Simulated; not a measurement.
# LaP: how the settings move a single-point run

How sensitive is a single-point run of LaP to its settings? A reference run comes first, then six runs with altered input. The cell is built on a prototype (CsCl type) and needn't be the phase found in nature.

Method: reference: DFT, r2SCAN, plane waves, PAW.

1 further run of the same task is left out (for a known fault of the program).

## 1. The structure to begin with

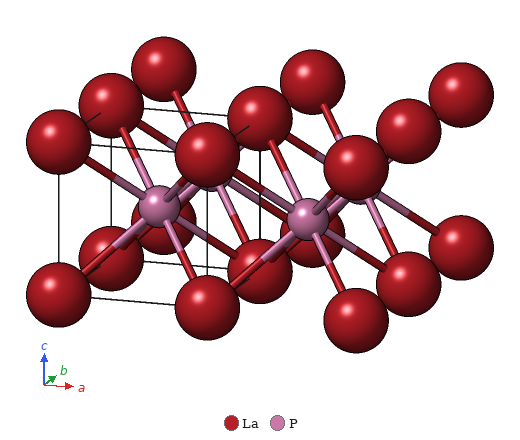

The starting structure, seen slightly off an axis (lanthanum red, phosphorus pink). 2×2×1 cells are drawn. Atoms on the faces are drawn again on the opposite ones.

As a file:

```cif
data_structure
_symmetry_space_group_name_H-M 'P 1'
_symmetry_Int_Tables_number 1
_cell_length_a 3.6497
_cell_length_b 3.6497
_cell_length_c 3.6497
_cell_angle_alpha 90.000
_cell_angle_beta 90.000
_cell_angle_gamma 90.000
_cell_volume 48.61
loop_
_atom_site_label
_atom_site_type_symbol
_atom_site_fract_x
_atom_site_fract_y
_atom_site_fract_z
_atom_site_occupancy
La1 La 0.00000 0.00000 0.00000 1
P1 P 0.50000 0.50000 0.50000 1
```

## 2. Baseline

input.yaml

```yaml
crystal:
  lattice:
    - [3.6496601442, 0.0, 0.0]
    - [0.0, 3.6496601442, 0.0]
    - [0.0, 0.0, 3.6496601442]
  atoms:
    - { symbol: La, position: [0.0, 0.0, 0.0] }
    - { symbol: P, position: [0.5, 0.5, 0.5] }
kpoints:
  mp_grid: { grid: [6, 6, 6] }
hamiltonian:
  xc: r2scan
scf:
  occupations: { method: fermi_dirac, width: 0.02 }
  n_extra_bands: 4
output:
  forces: true
  stress: true
  eigenvalues: true
```

On the command line:

```
> dft run input.yaml --threads 4 --pin off --max-ram 3686MiB --backend cpu --events-out ev --progress --plain --runs-dir out
```

Log, cut to the lines that bear on the results:

```text
Warning: RAYON_NUM_THREADS=4 ignored (pool sized by the plan → 4); use --threads N
scf.n_extra_bands = 4 over 8 filled bands (N_el = 16.0): the run solves 12 bands
[...]
Pseudopotentials: kind: paw
Pseudopotential: La, paw, valence charge 11, recommended cutoff 500 eV (meta_gga), La.paw
Pseudopotential: P, paw, valence charge 5, recommended cutoff 500 eV (meta_gga), P.paw
Functional definition: r2SCAN
[...]
Crystal: 2 atoms, lattice volume = 48.614 Å³
Basis set: ecut = 500 eV, 1237 PW (Γ), exchange–correlation on 108×108×108 points (64 copies of the dense FFT grid, shifted against one another)
Bands: 12, of which v1, the nominal top of the filled ones, is band 8 counted from 1 (7 counted from 0)
Symmetry: 48 space group operations
Space group: Pm-3m (ITA 221), of the structure as read, at distance tolerance 3.6e-5 Å
k-points: 20 of 216
[...]
SCF iter   1: F=—  HF=-7026.607871 eV  |F-HF|=—  |Δ(HF+E_count)|=         —  Δρ=1.24e-2  dr2=1.84e-1  dr2_τ=9.10e-3  ethr=1.77e-3  ⟨swp⟩=5.4  Hψ=1365  notcnv=0
[...]
SCF iter   8: F=-7026.647925 eV  HF=-7026.647925 eV  |F-HF|=1.18e-10  |Δ(HF+E_count)|=   2.78e-8  Δρ=5.41e-7  dr2=9.86e-11  dr2_τ=1.16e-11  ethr=6.25e-10  ⟨swp⟩=6.8  Hψ=1315  notcnv=0
[...]
SCF converged after 8 iterations
Free energy (F): -7026.647925 eV
[...]
E sigma→0 (E₀):  -7026.647313 eV
Entropy (-TS):   -0.001223 eV (-0.612 meV/atom)
Fermi energy:    11.172019 eV
[...]
--- Forces (eV/Å), atoms counted from 1 ---
  atom   1  La    -0.00000000    -0.00000000    -0.00000000
  atom   2  P      0.00000000     0.00000000     0.00000000
[...]
--- Stress (GPa, compression-positive) ---
       -0.003549       0.000000       0.000000
        0.000000      -0.003549       0.000000
        0.000000       0.000000      -0.003549
  P = ⅓ Tr σ = -0.0035 GPa (-0.035 kbar)
--- Band table (eV; the first three rows and the last of 20) ---
  k-point 0: bands = ["-22.5012", "-5.3825", "-5.3825", "-5.3825", "0.7189", "10.6801", "10.6801", "11.4260", "11.4260", "11.4260", "13.8691", "13.8691"]
[...]
```

It took 2.2 s on 4 threads of Arm Neoverse N1, shared host; peak memory 0.46 GiB.

## 3. Changing settings: dispersion d4

input.yaml, as its differences from that of step 2:

```diff
@@ -12,2 +12,3 @@
   xc: r2scan
+  dispersion: d4
 scf:
```

On the command line:

```
> dft run input.yaml --threads 4 --pin off --max-ram 3686MiB --backend cpu --events-out ev --progress --plain --runs-dir out
```

Log, cut to the lines that bear on the results:

```text
Warning: RAYON_NUM_THREADS=4 ignored (pool sized by the plan → 4); use --threads N
scf.n_extra_bands = 4 over 8 filled bands (N_el = 16.0): the run solves 12 bands
[...]
[... 4 set-up lines as earlier in the session ...]
[...]
Crystal: 2 atoms, lattice volume = 48.614 Å³
Basis set: ecut = 500 eV, 1237 PW (Γ), exchange–correlation on 108×108×108 points (64 copies of the dense FFT grid, shifted against one another)
Bands: 12, of which v1, the nominal top of the filled ones, is band 8 counted from 1 (7 counted from 0)
[... 2 set-up lines as earlier in the session ...]
k-points: 20 of 216
[...]
SCF iter   1: F=—  HF=-7026.866105 eV  |F-HF|=—  |Δ(HF+E_count)|=         —  Δρ=1.24e-2  dr2=1.84e-1  dr2_τ=9.10e-3  ethr=1.77e-3  ⟨swp⟩=5.4  Hψ=1365  notcnv=0
[...]
SCF iter   8: F=-7026.906158 eV  HF=-7026.906158 eV  |F-HF|=1.18e-10  |Δ(HF+E_count)|=   2.78e-8  Δρ=5.41e-7  dr2=9.86e-11  dr2_τ=1.16e-11  ethr=6.25e-10  ⟨swp⟩=6.8  Hψ=1315  notcnv=0
[...]
SCF converged after 8 iterations
Free energy (F): -7026.906158 eV
[...]
E sigma→0 (E₀):  -7026.905547 eV
Entropy (-TS):   -0.001223 eV (-0.612 meV/atom)
Fermi energy:    11.172019 eV
[...]
--- Forces (eV/Å), atoms counted from 1 ---
  atom   1  La    -0.00000000    -0.00000000     0.00000000
  atom   2  P      0.00000000    -0.00000000     0.00000000
[...]
--- Stress (GPa, compression-positive) ---
       -0.822216       0.000000       0.000000
       -0.000000      -0.822216       0.000000
        0.000000       0.000000      -0.822216
  P = ⅓ Tr σ = -0.8222 GPa (-8.222 kbar)
--- Band table (eV; the first three rows and the last of 20) ---
  k-point 0: bands = ["-22.5012", "-5.3825", "-5.3825", "-5.3825", "0.7189", "10.6801", "10.6801", "11.4260", "11.4260", "11.4260", "13.8691", "13.8691"]
[...]
```

It took 2.2 s on 4 threads of Arm Neoverse N1, shared host; peak memory 0.46 GiB.

The energy moves by -129.1 meV/atom, nearly all of it the dispersion term itself (-129.1 meV/atom); that offset belongs to the model and is no gain or loss of stability; the pressure goes from 0.0 to -0.8 GPa.

## 4. Changed: occupations.width 0.2

input.yaml, as its differences from that of step 2:

```diff
@@ -13,3 +13,3 @@
 scf:
-  occupations: { method: fermi_dirac, width: 0.02 }
+  occupations: { method: fermi_dirac, width: 0.2 }
   n_extra_bands: 4
```

On the command line:

```
> dft run input.yaml --threads 4 --pin off --max-ram 3686MiB --backend cpu --events-out ev --progress --plain --runs-dir out
```

Log, cut to the lines that bear on the results:

```text
Warning: RAYON_NUM_THREADS=4 ignored (pool sized by the plan → 4); use --threads N
scf.n_extra_bands = 4 over 8 filled bands (N_el = 16.0): the run solves 12 bands
[...]
[... 4 set-up lines as earlier in the session ...]
[...]
Crystal: 2 atoms, lattice volume = 48.614 Å³
Basis set: ecut = 500 eV, 1237 PW (Γ), exchange–correlation on 108×108×108 points (64 copies of the dense FFT grid, shifted against one another)
Bands: 12, of which v1, the nominal top of the filled ones, is band 8 counted from 1 (7 counted from 0)
[... 2 set-up lines as earlier in the session ...]
k-points: 20 of 216
[...]
SCF iter   1: F=—  HF=-7026.649136 eV  |F-HF|=—  |Δ(HF+E_count)|=         —  Δρ=1.13e-2  dr2=1.47e-1  dr2_τ=8.53e-3  ethr=1.77e-3  ⟨swp⟩=4.5  Hψ=1267  notcnv=0
[...]
SCF iter   7: F=-7026.696906 eV  HF=-7026.696906 eV  |F-HF|=9.69e-9  |Δ(HF+E_count)|=   2.27e-7  Δρ=5.12e-6  dr2=1.65e-8  dr2_τ=3.07e-10  ethr=6.25e-10  ⟨swp⟩=7.5  Hψ=1654  notcnv=0
[...]
SCF converged after 7 iterations
Free energy (F): -7026.696906 eV
[...]
E sigma→0 (E₀):  -7026.639895 eV
Entropy (-TS):   -0.114023 eV (-57.011 meV/atom)
Fermi energy:    11.368027 eV
[...]
--- Forces (eV/Å), atoms counted from 1 ---
  atom   1  La    -0.00000000     0.00000000     0.00000000
  atom   2  P      0.00000000     0.00000000    -0.00000000
[...]
--- Stress (GPa, compression-positive) ---
       -0.049466       0.000000       0.000000
       -0.000000      -0.049466      -0.000000
        0.000000      -0.000000      -0.049466
  P = ⅓ Tr σ = -0.0495 GPa (-0.495 kbar)
--- Band table (eV; the first three rows and the last of 20) ---
  k-point 0: bands = ["-22.4709", "-5.3536", "-5.3536", "-5.3536", "0.6816", "10.6824", "10.6824", "11.4016", "11.4016", "11.4016", "13.8915", "13.8915"]
[...]
```

It took 2.1 s on 4 threads of Arm Neoverse N1, shared host; peak memory 0.46 GiB.

Changing the smearing moves the energy by +3.7 meV/atom (σ→0 values). Cost: 7 SCF cycles against 8.

## 5. Variant: ecutwfc 300

input.yaml, as its differences from that of step 2:

```diff
@@ -19 +19,3 @@
   eigenvalues: true
+basis:
+  ecutwfc: 300
```

On the command line:

```
> dft run input.yaml --threads 4 --pin off --max-ram 3686MiB --backend cpu --events-out ev --progress --plain --runs-dir out
```

Log, cut to the lines that bear on the results:

```text
Warning: basis.ecutwfc = 300 eV is below the records' recommended 500 eV, and the density's cutoff is lower with it unless basis.ecutrho_ratio is high enough to keep the records' density cutoff: compare with a run at a higher cutoff
Warning: RAYON_NUM_THREADS=4 ignored (pool sized by the plan → 4); use --threads N
scf.n_extra_bands = 4 over 8 filled bands (N_el = 16.0): the run solves 12 bands
[...]
[... 4 set-up lines as earlier in the session ...]
[...]
Crystal: 2 atoms, lattice volume = 48.614 Å³
Basis set: ecut = 300 eV, 587 PW (Γ), exchange–correlation on 96×96×96 points (64 copies of the dense FFT grid, shifted against one another)
Bands: 12, of which v1, the nominal top of the filled ones, is band 8 counted from 1 (7 counted from 0)
[... 2 set-up lines as earlier in the session ...]
k-points: 20 of 216
[...]
SCF iter   1: F=—  HF=-7026.514662 eV  |F-HF|=—  |Δ(HF+E_count)|=         —  Δρ=1.27e-2  dr2=1.87e-1  dr2_τ=8.99e-3  ethr=1.77e-3  ⟨swp⟩=5.1  Hψ=1335  notcnv=0
[...]
SCF iter   8: F=-7026.558851 eV  HF=-7026.558851 eV  |F-HF|=2.07e-10  |Δ(HF+E_count)|=  6.57e-10  Δρ=7.03e-7  dr2=4.10e-10  dr2_τ=4.99e-12  ethr=4.67e-11  ⟨swp⟩=2.0  Hψ=749  notcnv=0
[...]
SCF converged after 8 iterations
Free energy (F): -7026.558851 eV
[...]
E sigma→0 (E₀):  -7026.558238 eV
Entropy (-TS):   -0.001225 eV (-0.613 meV/atom)
Fermi energy:    11.173032 eV
[...]
--- Forces (eV/Å), atoms counted from 1 ---
  atom   1  La     0.00000000     0.00000000    -0.00000000
  atom   2  P      0.00000000     0.00000000     0.00000000
[...]
--- Stress (GPa, compression-positive) ---
       -0.027025       0.000000       0.000000
        0.000000      -0.027025       0.000000
        0.000000       0.000000      -0.027025
  P = ⅓ Tr σ = -0.0270 GPa (-0.270 kbar)
--- Band table (eV; the first three rows and the last of 20) ---
  k-point 0: bands = ["-22.5116", "-5.3867", "-5.3867", "-5.3867", "0.7298", "10.6801", "10.6801", "11.4287", "11.4287", "11.4287", "13.8661", "13.8661"]
[...]
```

Wall time 1.5 s (4 threads of Arm Neoverse N1, shared host); peak memory 0.41 GiB.

Changing the cutoff moves the energy by +44.5 meV/atom. The lower cutoff gives the higher energy: the smaller basis describes the state less well. The log warns that the cutoff is under what these potentials recommend, so the shift is basis error. Cost: 1.5 s against 2.2 s.

## 6. Changing settings: ecutwfc 350

input.yaml, as its differences from that of step 2:

```diff
@@ -19 +19,3 @@
   eigenvalues: true
+basis:
+  ecutwfc: 350
```

On the command line:

```
> dft run input.yaml --threads 4 --pin off --max-ram 3686MiB --backend cpu --events-out ev --progress --plain --runs-dir out
```

Log, cut to the lines that bear on the results:

```text
Warning: basis.ecutwfc = 350 eV is below the records' recommended 500 eV, and the density's cutoff is lower with it unless basis.ecutrho_ratio is high enough to keep the records' density cutoff: compare with a run at a higher cutoff
Warning: RAYON_NUM_THREADS=4 ignored (pool sized by the plan → 4); use --threads N
scf.n_extra_bands = 4 over 8 filled bands (N_el = 16.0): the run solves 12 bands
[...]
[... 4 set-up lines as earlier in the session ...]
[...]
Crystal: 2 atoms, lattice volume = 48.614 Å³
Basis set: ecut = 350 eV, 739 PW (Γ), exchange–correlation on 96×96×96 points (64 copies of the dense FFT grid, shifted against one another)
Bands: 12, of which v1, the nominal top of the filled ones, is band 8 counted from 1 (7 counted from 0)
[... 2 set-up lines as earlier in the session ...]
k-points: 20 of 216
[...]
SCF iter   1: F=—  HF=-7026.594191 eV  |F-HF|=—  |Δ(HF+E_count)|=         —  Δρ=1.24e-2  dr2=1.84e-1  dr2_τ=8.97e-3  ethr=1.77e-3  ⟨swp⟩=5.3  Hψ=1349  notcnv=0
[...]
SCF iter   8: F=-7026.635145 eV  HF=-7026.635145 eV  |F-HF|=1.69e-9  |Δ(HF+E_count)|=   2.50e-9  Δρ=1.51e-6  dr2=2.28e-9  dr2_τ=2.66e-11  ethr=2.86e-11  ⟨swp⟩=2.2  Hψ=836  notcnv=0
[...]
SCF converged after 8 iterations
Free energy (F): -7026.635145 eV
[...]
E sigma→0 (E₀):  -7026.634533 eV
Entropy (-TS):   -0.001224 eV (-0.612 meV/atom)
Fermi energy:    11.172060 eV
[...]
--- Forces (eV/Å), atoms counted from 1 ---
  atom   1  La    -0.00000000     0.00000000     0.00000000
  atom   2  P      0.00000000    -0.00000000     0.00000000
[...]
--- Stress (GPa, compression-positive) ---
       -0.007959      -0.000000       0.000000
        0.000000      -0.007959       0.000000
        0.000000       0.000000      -0.007959
  P = ⅓ Tr σ = -0.0080 GPa (-0.080 kbar)
--- Band table (eV; the first three rows and the last of 20) ---
  k-point 0: bands = ["-22.5018", "-5.3834", "-5.3834", "-5.3834", "0.7197", "10.6799", "10.6799", "11.4260", "11.4260", "11.4260", "13.8686", "13.8686"]
[...]
```

It took 1.8 s on 4 threads of Arm Neoverse N1, shared host; peak memory 0.42 GiB.

Changing the cutoff moves the energy by +6.4 meV/atom. The lower cutoff gives the higher energy: the smaller basis describes the state less well. The log warns that the cutoff is under what these potentials recommend, so the shift is basis error.

## 7. Changed: ecutwfc 250

input.yaml, as its differences from that of step 2:

```diff
@@ -19 +19,3 @@
   eigenvalues: true
+basis:
+  ecutwfc: 250
```

On the command line:

```
> dft run input.yaml --threads 4 --pin off --max-ram 3686MiB --backend cpu --events-out ev --progress --plain --runs-dir out
```

Log, cut to the lines that bear on the results:

```text
Warning: basis.ecutwfc = 250 eV is below the records' recommended 500 eV, and the density's cutoff is lower with it unless basis.ecutrho_ratio is high enough to keep the records' density cutoff: compare with a run at a higher cutoff
Warning: RAYON_NUM_THREADS=4 ignored (pool sized by the plan → 4); use --threads N
scf.n_extra_bands = 4 over 8 filled bands (N_el = 16.0): the run solves 12 bands
[...]
[... 4 set-up lines as earlier in the session ...]
[...]
Crystal: 2 atoms, lattice volume = 48.614 Å³
Basis set: ecut = 250 eV, 461 PW (Γ), exchange–correlation on 80×80×80 points (64 copies of the dense FFT grid, shifted against one another)
Bands: 12, of which v1, the nominal top of the filled ones, is band 8 counted from 1 (7 counted from 0)
[... 2 set-up lines as earlier in the session ...]
k-points: 20 of 216
[...]
SCF iter   1: F=—  HF=-7026.153360 eV  |F-HF|=—  |Δ(HF+E_count)|=         —  Δρ=1.43e-2  dr2=2.06e-1  dr2_τ=1.22e-2  ethr=1.77e-3  ⟨swp⟩=5.2  Hψ=1322  notcnv=0
[...]
SCF iter   7: F=-7026.205606 eV  HF=-7026.205606 eV  |F-HF|=2.93e-9  |Δ(HF+E_count)|=   1.91e-8  Δρ=2.72e-6  dr2=5.98e-9  dr2_τ=1.18e-10  ethr=6.25e-10  ⟨swp⟩=4.8  Hψ=1373  notcnv=0
[...]
SCF converged after 7 iterations
Free energy (F): -7026.205606 eV
[...]
E sigma→0 (E₀):  -7026.204988 eV
Entropy (-TS):   -0.001237 eV (-0.618 meV/atom)
Fermi energy:    11.181237 eV
[...]
--- Forces (eV/Å), atoms counted from 1 ---
  atom   1  La    -0.00000000     0.00000000     0.00000000
  atom   2  P      0.00000000     0.00000000     0.00000000
[...]
--- Stress (GPa, compression-positive) ---
       -0.175789       0.000000       0.000000
        0.000000      -0.175789       0.000000
        0.000000       0.000000      -0.175789
  P = ⅓ Tr σ = -0.1758 GPa (-1.758 kbar)
--- Band table (eV; the first three rows and the last of 20) ---
  k-point 0: bands = ["-22.5555", "-5.4109", "-5.4109", "-5.4109", "0.7517", "10.6805", "10.6805", "11.4369", "11.4369", "11.4369", "13.9489", "13.9489"]
[...]
```

Wall time 1.1 s (4 threads of Arm Neoverse N1, shared host); peak memory 0.38 GiB.

Changing the cutoff moves the energy by +221.2 meV/atom. The lower cutoff gives the higher energy: the smaller basis describes the state less well. The log warns that the cutoff is under what these potentials recommend, so the shift is basis error. Cost: 7 SCF cycles against 8, 1.1 s against 2.2 s.

## 8. Changed: occupations.method gaussian, occupations.width 0.2

input.yaml, as its differences from that of step 2:

```diff
@@ -13,3 +13,3 @@
 scf:
-  occupations: { method: fermi_dirac, width: 0.02 }
+  occupations: { method: gaussian, width: 0.2 }
   n_extra_bands: 4
```

On the command line:

```
> dft run input.yaml --threads 4 --pin off --max-ram 3686MiB --backend cpu --events-out ev --progress --plain --runs-dir out
```

Log, cut to the lines that bear on the results:

```text
Warning: RAYON_NUM_THREADS=4 ignored (pool sized by the plan → 4); use --threads N
scf.n_extra_bands = 4 over 8 filled bands (N_el = 16.0): the run solves 12 bands
[...]
[... 4 set-up lines as earlier in the session ...]
[...]
Crystal: 2 atoms, lattice volume = 48.614 Å³
Basis set: ecut = 500 eV, 1237 PW (Γ), exchange–correlation on 108×108×108 points (64 copies of the dense FFT grid, shifted against one another)
Bands: 12, of which v1, the nominal top of the filled ones, is band 8 counted from 1 (7 counted from 0)
[... 2 set-up lines as earlier in the session ...]
k-points: 20 of 216
[...]
SCF iter   1: F=—  HF=-7026.612161 eV  |F-HF|=—  |Δ(HF+E_count)|=         —  Δρ=1.24e-2  dr2=1.83e-1  dr2_τ=9.07e-3  ethr=1.77e-3  ⟨swp⟩=4.5  Hψ=1267  notcnv=0
[...]
SCF iter   8: F=-7026.653078 eV  HF=-7026.653078 eV  |F-HF|=3.20e-10  |Δ(HF+E_count)|=   5.37e-8  Δρ=2.22e-6  dr2=1.85e-9  dr2_τ=1.37e-10  ethr=6.25e-10  ⟨swp⟩=8.8  Hψ=1483  notcnv=0
[...]
SCF converged after 8 iterations
Free energy (F): -7026.653078 eV
[...]
E sigma→0 (E₀):  -7026.647034 eV
Entropy (-TS):   -0.012088 eV (-6.044 meV/atom)
Fermi energy:    11.279057 eV
[...]
--- Forces (eV/Å), atoms counted from 1 ---
  atom   1  La    -0.00000000     0.00000000     0.00000000
  atom   2  P      0.00000000    -0.00000000     0.00000000
[...]
--- Stress (GPa, compression-positive) ---
       -0.024447      -0.000000       0.000000
       -0.000000      -0.024447       0.000000
        0.000000       0.000000      -0.024447
  P = ⅓ Tr σ = -0.0244 GPa (-0.244 kbar)
--- Band table (eV; the first three rows and the last of 20) ---
  k-point 0: bands = ["-22.4970", "-5.3784", "-5.3784", "-5.3784", "0.7124", "10.6801", "10.6801", "11.4217", "11.4217", "11.4217", "13.8712", "13.8712"]
[...]
```

Run time: 2.1 s. Hardware: 4 threads of Arm Neoverse N1, shared host; peak memory 0.46 GiB.

Changing the smearing hardly moves the energy: +0.1 meV/atom.

## 9. Side by side

| run | ending | energy change | pressure (GPa) | gap (eV) | force (eV/Å) | cycles | time |
| --- | --- | --- | --- | --- | --- | --- | --- |
| reference | converged | 0 | 0.0 | 0.00 | 0.00 | 8 | 2.2 s |
| 1: dispersion d4 | converged | -129.1 meV/atom (offset of the dispersion model) | -0.8 | 0.00 | 0.00 | 8 | 2.2 s |
| 2: occupations.width 0.2 | converged | +3.7 meV/atom (σ→0) | 0.0 | 0.00 | 0.00 | 7 | 2.1 s |
| 3: ecutwfc 300 | converged | +44.5 meV/atom | 0.0 | 0.00 | 0.00 | 8 | 1.5 s |
| 4: ecutwfc 350 | converged | +6.4 meV/atom | 0.0 | 0.00 | 0.00 | 8 | 1.8 s |
| 5: ecutwfc 250 | converged | +221.2 meV/atom | -0.2 | 0.00 | 0.00 | 7 | 1.1 s |
| 6: occupations.method gaussian, occupations.width 0.2 | converged | +0.1 meV/atom (σ→0) | 0.0 | 0.00 | 0.00 | 8 | 2.1 s |

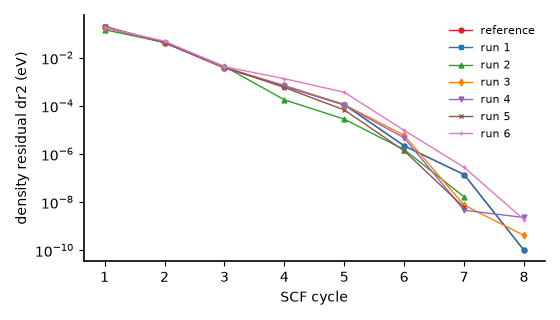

Residual by cycle in the longest SCF loop of each run; runs are numbered as in the table.

Runs 3, 4 and 5 ran under the cutoff that the potentials recommend, as the log warns, so basis error is mixed into their values, and swamps them where the cutoff is far short.
